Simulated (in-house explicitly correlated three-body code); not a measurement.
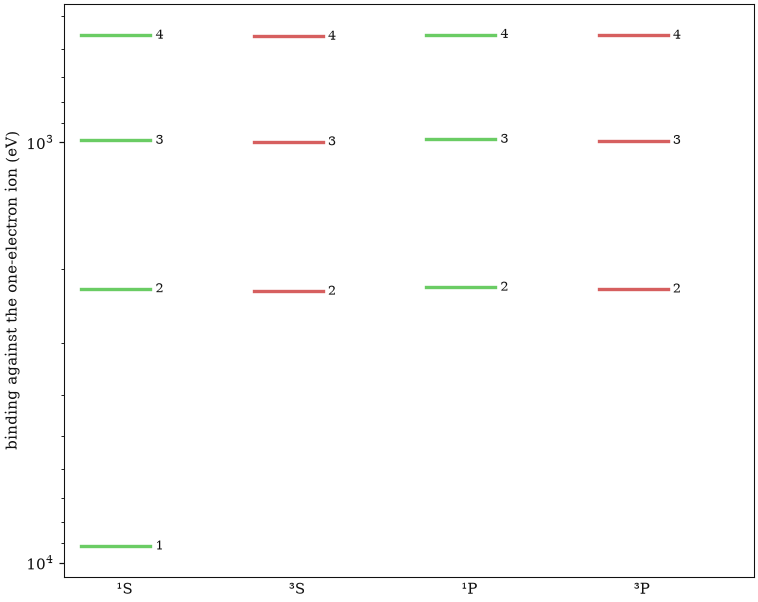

Two electrons around a point charge Z = 26.537. Computed variationally in 260 exponentially correlated functions with an in-house code, non-relativistic, converged to about 10⁻⁸ of the energy. The plot shows the bound S and P states that converged, by term and principal number n, on a logarithmic scale of binding.

**Describe the level scheme.**

The ground state is bound by 9134 eV. The n = 2 states drawn run, from the deepest, 2 ³S (2261 eV), 2 ³P (2234 eV), 2 ¹S (2231 eV), 2 ¹P (2212 eV). Exchange puts 2 ³S below 2 ¹S by 29.9 eV and 2 ³P below 2 ¹P by 22.4 eV. Quantum defects n − (Z − 1)/√(2 E(binding)): 2 ³S 0.019, 2 ³P 0.007, 2 ¹S 0.006, 2 ¹P −0.003.

Time and hardware: the calculation behind this took 17 s of wall time on one thread of AMD EPYC 9R45 (Zen 5). The host was shared with other jobs.
